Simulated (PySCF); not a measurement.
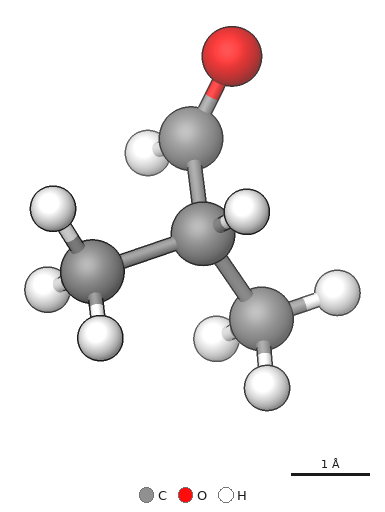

Starting structure of C4H8O. A ball-and-stick model, seen at a tilt.

The start comes from GFN2-xTB. Its atoms were then displaced at random by about 0.01 Å.

Theory: PBE0-D3(BJ)/def2-TZVP geometry optimisation, gas phase in PySCF 2.14.0, density-fitted response routines.

```xyz
13

C     1.3421   -0.4815    0.0508
C     0.0066    0.1870   -0.4070
C    -1.1943   -0.7406   -0.1492
C    -0.1672    1.4710    0.3591
O    -0.3450    2.5512   -0.1259
H     1.4775   -1.3818   -0.4950
H     1.2996   -0.6786    1.1119
H     2.1789    0.2102   -0.1522
H     0.0620    0.4335   -1.4523
H    -1.0427   -1.6751   -0.6701
H    -2.1114   -0.2809   -0.4609
H    -1.2485   -0.9600    0.9283
H    -0.2519    1.3288    1.4521
```

Predict the outcome.

Answer. The atom that moves furthest after the best rigid fit is O5 (0.059 Å). By element the largest moves are O 0.059 Å, C 0.040 Å, H 0.036 Å. Among the contacts that change: C1–C2 1.562 → 1.525 Å, C1–H6 1.061 → 1.092 Å, C3–H11 1.072 → 1.092 Å, C2–C3 1.539 → 1.525 Å. Bond angles that change, for instance: H6–C1–H7 110.8° → 107.6°, C2–C1–H8 109.0° → 111.6°. The energy falls by 2.06 kcal/mol in 10 geometry steps.

History of the run:

```json
{"step": "0", "E − E(0), kcal/mol": "0.00"}
{"step": "1", "E − E(0), kcal/mol": "-1.23"}
{"step": "2", "E − E(0), kcal/mol": "-1.84"}
{"step": "3", "E − E(0), kcal/mol": "-1.84"}
{"step": "4", "E − E(0), kcal/mol": "-1.93"}
{"step": "5", "E − E(0), kcal/mol": "-1.94"}
{"step": "6", "E − E(0), kcal/mol": "-1.97"}
{"step": "7", "E − E(0), kcal/mol": "-2.01"}
{"step": "8", "E − E(0), kcal/mol": "-2.04"}
{"step": "9", "E − E(0), kcal/mol": "-2.05"}
{"step": "10", "E − E(0), kcal/mol": "-2.06"}
```

Final geometry:

```xyz
13

C     1.3213   -0.4503    0.0379
C     0.0066    0.1874   -0.3998
C    -1.1748   -0.7419   -0.1418
C    -0.1966    1.4653    0.3665
O    -0.2884    2.5602   -0.1140
H     1.4706   -1.4015   -0.4777
H     1.3187   -0.6532    1.1131
H     2.1738    0.1948   -0.1839
H     0.0522    0.4522   -1.4595
H    -1.0292   -1.6918   -0.6605
H    -2.1131   -0.3045   -0.4887
H    -1.2751   -0.9597    0.9258
H    -0.2603    1.3260    1.4723
```

The end point in the same view:

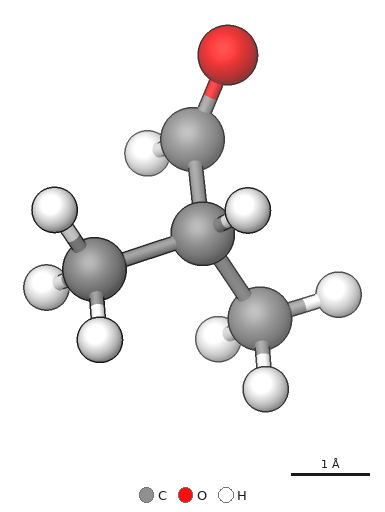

Time and hardware: the PBE0-D3(BJ)/def2-TZVP geometry optimisation behind this (13 atoms in its input) took 2.2 min (wall time) on one thread of Arm Neoverse V2, with a peak memory of 0.98 GiB. The host was shared, so the time is rough.
